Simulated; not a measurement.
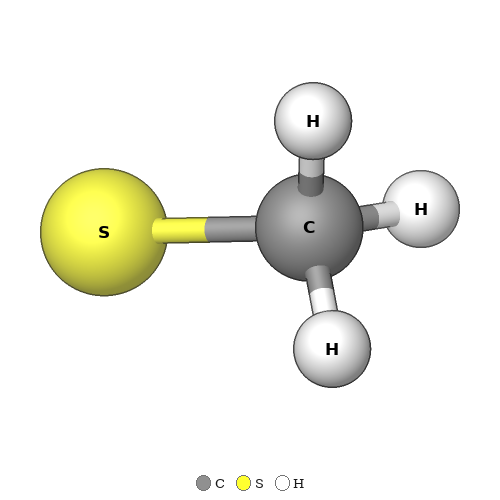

The picture shows the input geometry.

Input:

```yaml
crystal:
  periodic: [false, false, false]
  atoms:
    - {symbol: C, position_ang: [-0.102132, 0.023522, 0.055427]}
    - {symbol: S, position_ang: [1.465939, -0.337576, -0.795557]}
    - {symbol: H, position_ang: [-0.276948, -0.658541, 0.897921]}
    - {symbol: H, position_ang: [-0.964308, -0.071451, -0.617775]}
    - {symbol: H, position_ang: [-0.122541, 1.044057, 0.459974]}
basis:
  gaussian: {orbitals: "6-31G*"}
total_charge: -1
hamiltonian: {xc: {name: r2SCAN}}
md: {timestep: 1 fs, n_steps: 50, ensemble: nvt_nose_hoover, temperature: 300, initial_velocities: maxwell_boltzmann, seed: 404}
```

Command:

```sh
dft run in.yaml --threads 2 --pin off --events-out ev --progress --plain --max-ram 32768MiB --backend cpu
```

What the program printed (its end):

```
mean field -11919.42512662 eV, -438.0307941269 hartree, gradient 2.4e-5 eV, S^2 0.000000; 0 other end points of the search recorded, 0 dependent functions left out
the calculation of the forces begins
reference -11919.42513235 eV, -438.0307943372 hartree; 13, 13 occupied and 27, 27 virtual orbitals, 513 factors
md step    48: t =    48.00 fs  T =   170.0 K  F+E_penalty+E_count = -11919.42512662 eV  E_kin = 0.065926 eV  conserved = -11919.36600976 eV  (28 SCF iters)
these checks for a lower state are left out or cut short: starts, cluster_reference, orbital_swaps, neighbouring_geometries, increment
513 factors; their error is unknown
mean field -11919.43661352 eV, -438.0312162625 hartree, gradient 2.3e-5 eV, S^2 0.000000; 0 other end points of the search recorded, 0 dependent functions left out
the calculation of the forces begins
reference -11919.43661925 eV, -438.0312164730 hartree; 13, 13 occupied and 27, 27 virtual orbitals, 513 factors
md step    49: t =    49.00 fs  T =   199.0 K  F+E_penalty+E_count = -11919.43661352 eV  E_kin = 0.077159 eV  conserved = -11919.36661285 eV  (28 SCF iters)
these checks for a lower state are left out or cut short: starts, cluster_reference, orbital_swaps, neighbouring_geometries, increment
513 factors; their error is unknown
mean field -11919.45093710 eV, -438.0317426445 hartree, gradient 2.2e-5 eV, S^2 0.000000; 0 other end points of the search recorded, 0 dependent functions left out
the calculation of the forces begins
reference -11919.45094283 eV, -438.0317428551 hartree; 13, 13 occupied and 27, 27 virtual orbitals, 513 factors
513 factors; their error is unknown
mean field -11919.45093710 eV, -438.0317426445 hartree, gradient 2.4e-5 eV, S^2 0.000000; 1 other end points of the search recorded, 0 dependent functions left out
the calculation of the forces begins
reference -11919.45094283 eV, -438.0317428551 hartree; 13, 13 occupied and 27, 27 virtual orbitals, 513 factors
md step    50: t =    50.00 fs  T =   234.7 K  F+E_penalty+E_count = -11919.45093710 eV  E_kin = 0.091025 eV  conserved = -11919.36748914 eV  (25 SCF iters)
Total energy: -11919.45094283 eV, -438.0317428551 hartree
Atom 0 at    -0.119716     0.020977     0.058063 Å, force     0.195887     0.120685     0.236303 eV/Å
Atom 1 at     1.473268    -0.338181    -0.797462 Å, force    -0.205365    -0.020753    -0.075387 eV/Å
Atom 2 at    -0.252416    -0.682209     0.931589 Å, force    -0.241849     0.614349    -0.583228 eV/Å
Atom 3 at    -1.022026    -0.024026    -0.603595 Å, force     0.340632    -0.279681     0.280878 eV/Å
Atom 4 at    -0.112926     1.069857     0.441309 Å, force    -0.089305    -0.434600     0.141433 eV/Å
Dipole moment:    -0.572461     0.139567     0.319048 e Å
```

The run converged.

Cost: the run behind this (5 atoms in its input) took 46 s of wall time on 2 threads (processor not recorded). The program was a development build.
